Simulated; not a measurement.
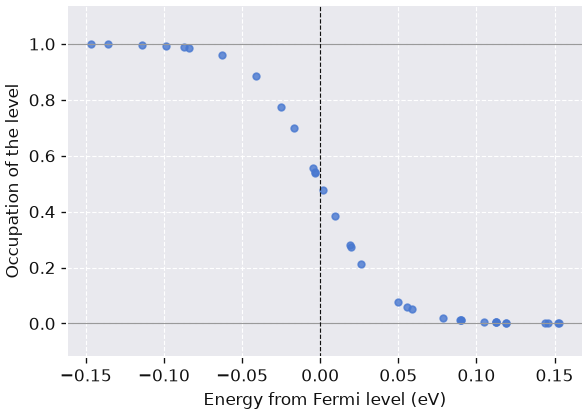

Occupations of the one-electron levels of the k mesh against their energy, from a run on Br, space group Im-3m, 1 atom in the cell, with the program.

Q: Name the smearing function and its width.

A: Fermi-Dirac smearing with a width of 0.02 eV. The occupations stay between 0 and 1 and have long exponential tails; the slope at the Fermi level is 1/(4 × width).

The run behind this took 2.6 s of wall time on one thread of Arm Neoverse N1. The host was shared with other jobs. The program was a development build.
